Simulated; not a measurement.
# Band gap of MoS2/WS2 (heterobilayer) from density functionals to GW

What gap does each level of theory give for MoS2/WS2 (heterobilayer), and in what time?

Method: density functionals, hybrids and G0W0, plane waves, PAW.

## (1) Set-up

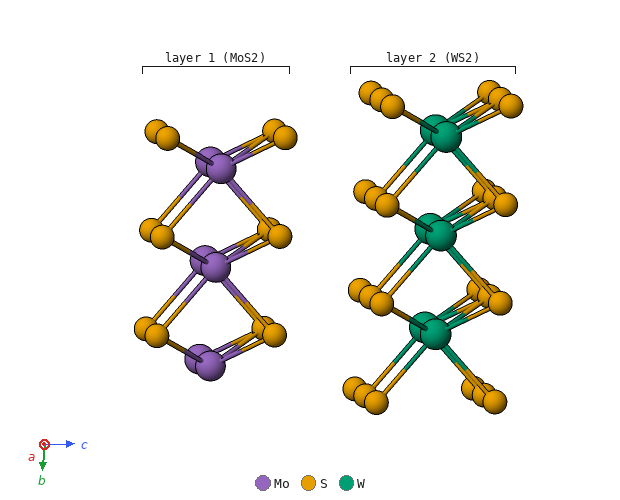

The starting structure, seen from the side, with the c axis across the page (molybdenum purple, sulfur orange, tungsten teal). 2×3×1 cells are drawn. Bonds to atoms that aren't drawn are left out. Some periodic images of atoms are drawn too.

The cell holds 6 atoms: 1 Mo, 4 S and 1 W. Its edges and angles: a = 3.119 Å, b = 3.119 Å, c = 41.100 Å, α = 90.0°, β = 90.0°, γ = 120.0°. Regions: layer 1 (MoS2), 3 atoms (1 Mo and 2 S); layer 2 (WS2), 3 atoms (1 W and 2 S). Vacuum lies along c.

The structure was relaxed with PBEsol-D3(BJ). The runs that relaxed it are not among those shown. Spin-orbit coupling is left out unless a step names it. The default PAW set here is soft_1. Its files were made with PBE; for other functionals the partial waves and projectors stay those of PBE. The Coulomb interaction is cut off across the vacuum.

## (2) PBEsol on the 9×9×1 mesh

Levels along a band path and on the mesh show where this functional puts the band edges.

This step: DFT, PBEsol, plane waves, PAW.

The input, input.yaml:

```yaml
crystal:
  lattice:
    - [3.1191152314, 0.0, 0.0]
    - [-1.5595576157, 2.7012330277, 0.0]
    - [0.0, 0.0, 41.1]
  atoms:
    - { symbol: Mo, position: [0.3333333333, 0.6666666667, 0.4289241179] }
    - { symbol: S, position: [0.6666666667, 0.3333333333, 0.4668383711] }
    - { symbol: S, position: [0.6666666667, 0.3333333333, 0.3908891087] }
    - { symbol: W, position: [0.6666666667, 0.3333333333, 0.5708371554] }
    - { symbol: S, position: [0.0, 0.0, 0.6091108913] }
    - { symbol: S, position: [0.0, 0.0, 0.5325929808] }
  periodic: [true, true, false]
kpoints:
  mp_grid: { grid: [9, 9, 1] }
  band_path:
    path:
      - [0, 0, 0]
      - [0.5, 0, 0]
      - [0.3333333333333, 0.3333333333333, 0]
      - [0, 0, 0]
    npoints: 10
hamiltonian:
  xc: pbesol
  pseudopotentials: { kind: paw, paw: { folder: "./paw" } }
scf:
  occupations: { method: fermi_dirac, width: 0.02 }
  n_extra_bands: 6
output:
  eigenvalues: true
  write_density: true
  write_potential: true
  elf: true
  volumetric_format: npy
```

Started as:

```
$ dft run input.yaml --threads 3 --pin off --max-ram 92160MiB --backend cuda --events-out ev --progress --plain --runs-dir out --devices 1 --max-vram 13GiB
```

Numbers of over 12 decimals in the logs are rounded to 6 here.

What it wrote:

```text
Warning: <dir> the record states the generating functional pbe (its physics header spells it `PBE`), which answers neither for hamiltonian.xc's functional nor for the pbesol family's — results may be inconsistent (PPs are generated against a specific XC)
Warning: <dir> the record states the generating functional pbe (its physics header spells it `PBE`), which answers neither for hamiltonian.xc's functional nor for the pbesol family's — results may be inconsistent (PPs are generated against a specific XC)
Warning: <dir> the record states the generating functional pbe (its physics header spells it `PBE`), which answers neither for hamiltonian.xc's functional nor for the pbesol family's — results may be inconsistent (PPs are generated against a specific XC)
scf.n_extra_bands = 6 over 26 filled bands (N_el = 52.0): the run solves 32 bands
GPUs: using 1 of 1 available (devices: 1).
Engine: dft, x86_64-unknown-linux-gnu
Pseudopotentials: kind: paw
Pseudopotential: Mo, paw, valence charge 14, recommended cutoff 420 eV (normal), <dir>
Pseudopotential: S, paw, valence charge 6, recommended cutoff 420 eV (normal), <dir>
Pseudopotential: W, paw, valence charge 14, recommended cutoff 420 eV (normal), <dir>
Functional definition: PBEsol
  exchange = pbesol_x
  correlation = pbesol_c
device memory: the entry about to start is reckoned to put 3.0 GiB on a device that reports 34.4 GiB free (of which the cap on the GPU budget leaves the run 13.0 GiB)
GPU FFT provider: cuFFT
GPU libraries: cuBLAS 13.8.2, cuFFT 12.4.0, cuSOLVER 12.3.4
Crystal: 6 atoms, lattice volume = 346.286 Å³
Basis set: ecut = 420 eV, 6713 PW (Γ)
Bands: 32, of which v1, the nominal top of the filled ones, is band 26 counted from 1 (25 counted from 0)
Symmetry: 6 space group operations
Space group: P3m1 (ITA 156), of the structure as read, at distance tolerance 7.0e-5 Å
k-points: 12 of 81 (time reversal used)
Non-local potential: Mo, projectors of the file, l = 0: 3, l = 1: 2, l = 2: 2, l = 3: 1
Non-local potential: S, projectors of the file, l = 0: 2, l = 1: 2, l = 2: 1
Non-local potential: W, projectors of the file, l = 0: 3, l = 1: 2, l = 2: 2, l = 3: 1
PAW form: soft (Blöchl's): semilocal exchange-correlation on the pseudo side does not see the compensation charge
PAW frozen core: Mo, regenerated for the run's functional, and the local potential with it (the file was generated under x = pbe(κ = 0.804, μ = 0.219515), c = pbe(β = 0.066725))
PAW frozen core: S, regenerated for the run's functional, and the local potential with it (the file was generated under x = pbe(κ = 0.804, μ = 0.219515), c = pbe(β = 0.066725))
PAW frozen core: W, regenerated for the run's functional, and the local potential with it (the file was generated under x = pbe(κ = 0.804, μ = 0.219515), c = pbe(β = 0.066725))
PAW one-centre angular grid: Mo, 590 points (default); XC on 64 Gauss nodes
PAW one-centre angular grid: S, 110 points (default); XC on 64 Gauss nodes
PAW one-centre angular grid: W, 590 points (default); XC on 64 Gauss nodes
Initial wavefunctions: pseudopotential atomic-orbital guess
GPU buffer pool allocated for 165888 grid points (all kernels)
GPU transforms: local potential and band sums: pruned to the plane-wave sphere, on 24×24×288
Functional: x = pbesol(κ = 0.804, μ = 0.123457), c = pbesol(β = 0.046)
SCF iter   1: F=—  HF=-18702.009227 eV  |F-HF|=—  |Δ(HF+E_count)|=         —  Δρ=3.76e-2  dr2=6.76e0  ethr=3.10e-3  ⟨swp⟩=19.5  Hψ=3583  notcnv=0
preconditioner: auto → Resta (q_TF=auto, 1.989 Å⁻¹)  ε∞=2.9  [insulator: Δε(μ)=0.963 eV  Ē_g=8.798 eV  σ=0.020 eV  W_gap=1.00  n_scr=26 (ndim 8)  ℏωp=12.0 eV  f_vac=0.689  D(μ)=0.00/eV (n_scr^D=0)  ε∞_Penn≈2.9  vacuum switching on, ρ_ref=5.6e-3 e/Å³]
SCF iter   2: F=—  HF=-18700.816011 eV  |F-HF|=—  |Δ(HF+E_count)|=    1.19e0  Δρ=2.06e-2  dr2=4.20e0  ethr=3.10e-3  ⟨swp⟩=4.6  Hψ=1111  notcnv=0  defer=12
preconditioner: auto → LDOS  [insulator: Δε(μ)=0.077 eV  Ē_g=8.103 eV  σ=0.020 eV  W_gap=0.73  n_scr=26 (ndim 8)  ℏωp=12.0 eV  f_vac=0.689  D(μ)=0.38/eV (n_scr^D=4)  ε∞_Penn≈3.2  β→1.0]
SCF iter   3: F=—  HF=-18700.589217 eV  |F-HF|=—  |Δ(HF+E_count)|=   2.27e-1  Δρ=1.22e-2  dr2=2.46e0  ethr=3.10e-3  ⟨swp⟩=5.2  Hψ=1113  notcnv=0  defer=12
SCF iter   4: F=—  HF=-18700.404772 eV  |F-HF|=—  |Δ(HF+E_count)|=   1.84e-1  Δρ=7.93e-3  dr2=2.18e0  ethr=3.10e-3  ⟨swp⟩=4.1  Hψ=714  notcnv=0  defer=12
SCF iter   5: F=—  HF=-18700.209316 eV  |F-HF|=—  |Δ(HF+E_count)|=   1.95e-1  Δρ=3.25e-3  dr2=9.37e-2  ethr=3.10e-3  ⟨swp⟩=3.9  Hψ=649  notcnv=0
SCF iter   6: F=—  HF=-18700.237374 eV  |F-HF|=—  |Δ(HF+E_count)|=   2.81e-2  Δρ=3.10e-3  dr2=1.91e-1  ethr=1.80e-4  ⟨swp⟩=4.6  Hψ=973  notcnv=0  defer=24
SCF iter   7: F=—  HF=-18700.221883 eV  |F-HF|=—  |Δ(HF+E_count)|=   1.55e-2  Δρ=1.57e-3  dr2=5.50e-2  ethr=1.80e-4  ⟨swp⟩=5.3  Hψ=1271  notcnv=0
SCF iter   8: F=—  HF=-18700.215844 eV  |F-HF|=—  |Δ(HF+E_count)|=   6.04e-3  Δρ=8.08e-4  dr2=9.01e-3  ethr=1.06e-4  ⟨swp⟩=4.3  Hψ=748  notcnv=0
SCF iter   9: F=—  HF=-18700.214525 eV  |F-HF|=—  |Δ(HF+E_count)|=   1.32e-3  Δρ=2.53e-4  dr2=3.39e-4  ethr=1.73e-5  ⟨swp⟩=3.4  Hψ=863  notcnv=0
SCF iter  10: F=—  HF=-18700.214525 eV  |F-HF|=—  |Δ(HF+E_count)|=   1.61e-7  Δρ=1.04e-4  dr2=4.29e-5  ethr=6.52e-7  ⟨swp⟩=3.2  Hψ=872  notcnv=0
SCF iter  11: F=—  HF=-18700.214847 eV  |F-HF|=—  |Δ(HF+E_count)|=   3.22e-4  Δρ=3.06e-5  dr2=8.95e-6  ethr=8.25e-8  ⟨swp⟩=3.4  Hψ=867  notcnv=0
SCF iter  12: F=—  HF=-18700.214846 eV  |F-HF|=—  |Δ(HF+E_count)|=   1.19e-6  Δρ=1.14e-5  dr2=1.42e-6  ethr=1.72e-8  ⟨swp⟩=3.1  Hψ=758  notcnv=0
SCF iter  13: F=—  HF=-18700.214846 eV  |F-HF|=—  |Δ(HF+E_count)|=   2.36e-8  Δρ=6.58e-6  dr2=5.46e-7  ethr=2.73e-9  ⟨swp⟩=3.2  Hψ=766  notcnv=0
SCF iter  14: F=-18700.214846 eV  HF=-18700.214846 eV  |F-HF|=5.24e-8  |Δ(HF+E_count)|=   4.29e-8  Δρ=2.84e-6  dr2=6.94e-8  ethr=1.92e-10  ⟨swp⟩=5.7  Hψ=1676  notcnv=0
SCF 1 converged in 14 iterations: F = -18700.214846 eV  dr2 = 6.94e-8
[...]
device memory: the entry about to start is reckoned to put 3.9 GiB on a device that reports 36.8 GiB free (of which the cap on the GPU budget leaves the run 13.0 GiB)
NSCF: frozen V_eff on 31 k-points
WARN: The output density's exchange-correlation potential varies sharply where the density is thin. Do not read a vacuum level from v_tot or v_xc, or from such a field of the output density. On a cell that repeats whose density bears no net charge and no dipole along the vacuum's axis use v_es (v_loc + v_h of the components); under efield.dipole_correction with no amplitude use v_es + v_field, which holds any externa [...]
SCF converged after 14 iterations
Free energy (F): -18700.214846 eV
Harris-Foulkes:  -18700.214846 eV  (|F-HF|=5.24e-8)
Internal energy: -18700.214846 eV  (E = F + TS)
E sigma→0 (E₀):  -18700.214846 eV
Fermi energy:    -4.608084 eV
--- Per-component energies (eV) ---
  E_band       = -1200.904819
  E_kinetic    = 1273.137546
  E_local      = -196194.909983  (includes V_loc(G=0)·N_el)
  E_nonlocal   = 266.209882
  E_hartree    = 97301.497858
  E_xc         = -796.195794
  E_vxc        = -784.692905  (∫ρ·V_xc dr)
  E_paw        = -13974.558705  (= ΣΔE_a)
  E_vpaw       = -363.672557  (= ΣTr[D̂ρ^β])
  E_aug_tail   = 0.000195  (compensation charges beyond the density's cutoff)
  E_ewald      = 93423.925199
  E_core_change = 0.678955  (= ΣΔE_core)
  E_smearing   = -0.000000  (= −TS)
  E_closure    = 0.000000  (closes the sum)
  Σ components = -18700.214846   (vs F -18700.214846, Δ=0.00e0)
--- Band table (eV; the first three rows and the last of 12) ---
  k-point 0: bands = [... 22 lower, -7.3003, -7.2278, -6.2346, -5.1743, -2.9837, -2.9837, -2.7530, -2.7530, ... 2 higher]
  k-point 1: bands = [... 22 lower, -7.2529, -6.7837, -6.2607, -5.5379, -3.1720, -3.1299, -2.9757, -2.9686, ... 2 higher]
  k-point 2: bands = [... 22 lower, -7.5383, -6.9657, -6.6251, -6.4329, -3.7614, -3.3516, -3.3039, -3.0552, ... 2 higher]
  k-point 11: bands = [... 22 lower, -8.3161, -8.0384, -5.8546, -5.8062, -3.9931, -3.7438, -2.9004, -2.6423, ... 2 higher]
```

The job ended after 14 s (1 × NVIDIA H100 80GB HBM3 (shared by 6 runs) with 3 threads of AMD EPYC 7R13 (Zen 3), shared host; peak memory 1 GiB).

This step gave:

| Quantity | Value |
| --- | --- |
| filled bands | 26 |
| gap | 1.106 eV |
| valence top at | Γ |
| conduction bottom at | k = (0.167, 0.167, 0.000) |
| least direct gap | 1.813 eV |
| cell height | 41.10 Å |
| thickness between outer atoms | 8.969 Å |
| ionisation potential (top face) | 5.090 eV |
| electron affinity (top face) | 3.983 eV |

Over mesh and path the gap is 1.106 eV, from k = Γ to k = (0.167, 0.167, 0.000). The least direct gap found is 1.813 eV, at k = (0.333, 0.333, 0.000). On the 9×9×1 mesh alone the same run gives 1.181 eV, so that mesh misses an edge of PBEsol: 1.181 − 1.106 = +0.075 eV. The program's warnings for this run: pseudo functional mismatch; xc potential rough in thin density.

## (3) PBEsol+SOC on the 9×9×1 mesh

This run has two-component orbitals with spin-orbit coupling.

This step: DFT, PBEsol with spin-orbit coupling, plane waves, PAW.

input.yaml, as its differences from that of step 2:

```diff
@@ -17,18 +17,17 @@
     path:
-      - [0, 0, 0]
-      - [0.5, 0, 0]
-      - [0.3333333333333, 0.3333333333333, 0]
-      - [0, 0, 0]
-    npoints: 10
+      - [0.0, 0.0, 0.0]
+      - [0.5, 0.0, 0.0]
+      - [0.3333333333, 0.3333333333, 0.0]
+      - [0.1666666667, 0.1666666667, 0.0]
+    npoints: 1
 hamiltonian:
   xc: pbesol
-  pseudopotentials: { kind: paw, paw: { folder: "./paw" } }
+  pseudopotentials: { kind: paw_fr, paw: { folder: "./paw" } }
 scf:
   occupations: { method: fermi_dirac, width: 0.02 }
-  n_extra_bands: 6
+  n_extra_bands: 12
+magnetization:
+  noncollinear: true
+  spin_orbit: true
 output:
   eigenvalues: true
-  write_density: true
-  write_potential: true
-  elf: true
-  volumetric_format: npy
```

What it wrote:

```text
[...]
GPUs: using 1 of 1 available (devices: 1).
[...]
non-collinear run that drives no moment, with spin-orbit: no starting moment large enough to seed its density (crystal.atoms[].spin), no starting occupations that ask for one, no magnetisation constraint and no magnetic field, so the semilocal B_xc is pinned to zero
[...]
GPU FFT provider: cuFFT
GPU libraries: cuBLAS 13.8.2, cuFFT 12.4.0, cuSOLVER 12.3.4
Crystal: 6 atoms, lattice volume = 346.286 Å³
Basis set: ecut = 420 eV, 6713 PW (Γ)
Bands: 64, of which v1, the nominal top of the filled ones, is band 52 counted from 1 (51 counted from 0)
Symmetry: 6 space group operations + 6 with time reversal
[...]
k-points: 12 of 81 (time reversal used)
Projection manifold: j_resolved (fully-relativistic pseudo-atomic orbitals)
[...]
GPU buffer pool allocated for 165888 grid points (all kernels)
[...]
site 1: m = (+0.0000, +0.0000, +0.0000) μB, |m| = 0.0000 μB  (R = 0.98 Å)
  site 2: m = (+0.0000, +0.0000, +0.0000) μB, |m| = 0.0000 μB  (R = 0.98 Å)
  site 3: m = (+0.0000, +0.0000, +0.0000) μB, |m| = 0.0000 μB  (R = 0.99 Å)
  site 4: m = (+0.0000, +0.0000, +0.0000) μB, |m| = 0.0000 μB  (R = 0.99 Å)
  site 5: m = (+0.0000, +0.0000, +0.0000) μB, |m| = 0.0000 μB  (R = 0.99 Å)
Free energy (F): -18725.506581 eV
[...]
Internal energy: -18725.506581 eV  (E = F + TS)
E sigma→0 (E₀):  -18725.506581 eV
Fermi energy:    -4.625141 eV
[...]
--- Band table (eV; the first three rows and the last of 12) ---
  k-point 0: bands = [... 48 lower, -6.2118, -6.2118, -5.1642, -5.1642, -3.0211, -3.0211, -2.9603, -2.9603, ... 8 higher]
  k-point 1: bands = [... 48 lower, -6.2450, -6.2423, -5.5351, -5.5238, -3.2047, -3.1877, -3.1472, -3.1378, ... 8 higher]
  k-point 2: bands = [... 48 lower, -6.6122, -6.6047, -6.4344, -6.4157, -3.7806, -3.7651, -3.3938, -3.3804, ... 8 higher]
  k-point 11: bands = [... 48 lower, -6.0026, -5.9249, -5.7800, -5.5972, -3.9970, -3.9936, -3.7943, -3.7504, ... 8 higher]
[key lines of the parts left out:]
SCF converged after 13 iterations
Magnetization: |M| = 0.0000 μB,  M = (+0.0000, +0.0000, +0.0000) μB
```

Run time: 12 s. Hardware: 1 × NVIDIA H100 80GB HBM3 (shared by 6 runs) with 3 threads; peak memory 1.1 GiB; 19 s of CPU time.

Numbers from this step:

```
gap                             : 1.031 eV
valence top at                  : Γ
conduction bottom at            : k = (0.167, 0.167, 0.000)
least direct gap                : 1.600 eV
cell height                     : 41.10 Å
thickness between outer atoms   : 8.969 Å
ionisation potential (top face) : 5.079 eV
electron affinity (top face)    : 4.049 eV
```

Over mesh and listed points the gap is 1.031 eV, from k = Γ to k = (0.167, 0.167, 0.000). The least direct gap found is 1.600 eV, at k = (0.333, 0.333, 0.000). On the 9×9×1 mesh alone the same run gives 1.115 eV, so that mesh misses an edge of PBEsol+SOC: 1.115 − 1.031 = +0.084 eV. PBEsol+SOC against PBEsol: 1.031 − 1.106 = −0.075 eV, with the same mesh, set of files (read in its fully relativistic form for the spin-orbit run) and cutoff, and both edges at the same k points. The spin-orbit run sees mesh and listed points alone, so its gap is an upper bound: the coupling can move an edge off these points, the more so as this crystal has no centre of inversion, and the change over the zone, its sign included where it is small, is not known. The program's warnings for this run: pseudo functional mismatch.

## (4) HSE06 on the 9×9×1 mesh

HSE06 mixes in a quarter of exact exchange at short range.

This step: DFT, HSE06, plane waves, PAW.

input.yaml, as its differences from that of step 3:

```diff
@@ -23,10 +23,7 @@
 hamiltonian:
-  xc: pbesol
-  pseudopotentials: { kind: paw_fr, paw: { folder: "./paw" } }
+  xc: hse06
+  pseudopotentials: { kind: paw, paw: { folder: "./paw" } }
 scf:
-  occupations: { method: fermi_dirac, width: 0.02 }
-  n_extra_bands: 12
-magnetization:
-  noncollinear: true
-  spin_orbit: true
+  occupations: { method: fixed }
+  n_extra_bands: 6
 output:
```

What it wrote:

```text
[...]
GPUs: using 1 of 1 available (devices: 1).
[...]
davidson cushion auto → on  (no smearing: the cushion is to keep the highest requested band from converging to the state above it; pin scf.eigensolver.cushion to override)
[...]
GPU FFT provider: cuFFT
GPU libraries: cuBLAS 13.8.2, cuFFT 12.4.0, cuSOLVER 12.3.4
Crystal: 6 atoms, lattice volume = 346.286 Å³
Basis set: ecut = 420 eV, 6713 PW (Γ)
[...]
k-point 0: bands = [... 22 lower, -7.8845, -7.8845, -6.6748, -5.5511, -2.6509, -2.6509, -2.3980, -2.3980, ... 2 higher]
  k-point 1: bands = [... 22 lower, -7.8803, -7.4072, -6.7204, -5.9499, -2.8771, -2.7901, -2.6858, -2.6391, ... 2 higher]
  k-point 2: bands = [... 22 lower, -8.2365, -7.6271, -7.1258, -6.9317, -3.5095, -3.1001, -3.0087, -2.7612, ... 2 higher]
  k-point 11: bands = [... 22 lower, -9.1304, -8.8550, -6.2417, -6.1553, -3.8919, -3.5666, -2.4820, -2.1779, ... 2 higher]
  the weakly bound empty levels are not read free of the cell's end (exact_exchange)
[key lines of the parts left out:]
Free energy (F): -18960.209276 eV
Fermi energy:    -5.551059 eV
```

Elapsed: 44 s, on 1 × NVIDIA H100 80GB HBM3 (shared by 6 runs) with 3 threads; peak memory 1.9 GiB; 59 s of CPU time.

Numbers from this step:

| Property | Result |
| --- | --- |
| gap | 1.659 eV |
| valence top at | Γ |
| conduction bottom at | K |
| least direct gap | 2.263 eV |
| ionisation potential (top face) | 5.473 eV |
| electron affinity (top face) | 3.813 eV |
| exact-exchange fraction | 0.25 |

Over mesh and listed points the gap is 1.659 eV, from k = Γ to k = (0.333, 0.333, 0.000). The least direct gap found is 2.263 eV, at k = (0.333, 0.333, 0.000). HSE06 against PBEsol: 1.659 − 1.106 = +0.553 eV. Mesh, set of files and cutoff are the same, but the conduction bottom lies at another k point, so this need not be the shift of one pair of states. The program's warnings for this run: metallic iterate.

## (5) G0W0@PBEsol, 9×9×1 mesh, 671 empty bands, screening to 90 eV

G0W0 replaces the xc potential by a self-energy built once from the orbitals of the start. Levels are corrected in the window of bands that the input names, at points of the mesh.

This step: G0W0 on PBEsol, plane waves, PAW.

input.yaml, as its differences from that of step 4:

```diff
@@ -15,11 +15,4 @@
   mp_grid: { grid: [9, 9, 1] }
-  band_path:
-    path:
-      - [0.0, 0.0, 0.0]
-      - [0.5, 0.0, 0.0]
-      - [0.3333333333, 0.3333333333, 0.0]
-      - [0.1666666667, 0.1666666667, 0.0]
-    npoints: 1
 hamiltonian:
-  xc: hse06
+  xc: pbesol
   pseudopotentials: { kind: paw, paw: { folder: "./paw" } }
@@ -27,4 +20,8 @@
   occupations: { method: fixed }
-  n_extra_bands: 6
-output:
-  eigenvalues: true
+  convergence: { dr2_threshold: 1.0e-10 }
+gw:
+  n_empty_bands: 671
+  ecut_chi: 90.0
+  qp_bands: [v2, c2]
+  qp_kpoints: band_edges
+  screening: { model: contour_deformation }
```

What it wrote:

```text
[...]
GPUs: using 1 of 1 available (devices: 1).
[...]
GPU FFT provider: cuFFT
GPU libraries: cuBLAS 13.8.2, cuFFT 12.4.0, cuSOLVER 12.3.4
Crystal: 6 atoms, lattice volume = 346.286 Å³
Basis set: ecut = 420 eV, 6713 PW (Γ)
Bands: 32, of which v1, the nominal top of the filled ones, is band 26 counted from 1 (25 counted from 0)
Symmetry: 6 space group operations
[...]
1    28     -3.1299   -13.7732    -4.1123   -18.5038  0.7394    -2.5026    -2.5116  root
[...]
11    25     -5.8545   -19.2863     0.4279   -18.9477  0.7356    -5.7653    -5.7651  root
    11    26     -5.8064   -18.8159     0.4875   -18.2411  0.7515    -5.8938    -5.8937  root
    11    27     -3.9930   -16.1803    -3.7769   -20.6701  0.7320    -3.2698    -3.2802  root
    11    28     -3.7439   -15.8434    -3.6895   -20.1229  0.7518    -3.1477    -3.1540  root
[key lines of the parts left out:]
SCF converged after 17 iterations
Free energy (F): -18700.214846 eV
Fermi energy:    -5.174343 eV
```

It took 2.4 min on 1 × NVIDIA H100 80GB HBM3 (shared by 6 runs) with 3 threads; peak memory 3.2 GiB.

Numbers from this step:

* bands summed: 697
* plane waves in the screening matrix: 717
* G0W0 gap over the corrected points: 1.806 eV
* k of the valence top: 0, 0, 0
* k of the conduction bottom: 0.1111, 0.2222, 0
* starting gap on the mesh: 1.181 eV
* Z at the valence top: 0.7454
* Z at the conduction bottom: 0.7471
* least direct G0W0 gap over the corrected points: 2.485 eV

Over 10 of 12 irreducible mesh points the G0W0 gap is 1.806 eV, from k = Γ to k = (0.111, 0.222, 0.000). The PBEsol gap of this run on the mesh is 1.181 eV. Other states bound it: the two that bound the G0W0 gap lie 1.186 eV apart in PBEsol, so state for state the correction is 1.806 − 1.186 = +0.620 eV, while gap against gap it is 1.806 − 1.181 = +0.625 eV. The program's warnings for this run: pseudo functional mismatch.

(Continued in part 2 of 2.)

[Paths, hosts, dates, memory and timing lines, banners, echoed tables and standing remarks are left out of the program output.]

[Logs are printed without paths, hosts, clocks, repeated set-up lines and the standing remarks that a program may print on its own settings, such as how far it seeks lower states.]

[Runs of the session that timed out or met a known fault of the program may be left out.]

[Cells called generated may have been cut or substituted from an entry of the Crystallography Open Database or the Materials Project.]

[Hosts, paths, dates, database ids (printed as entryN), source tags and the programs' standing remarks are cut or masked in the printed files.]
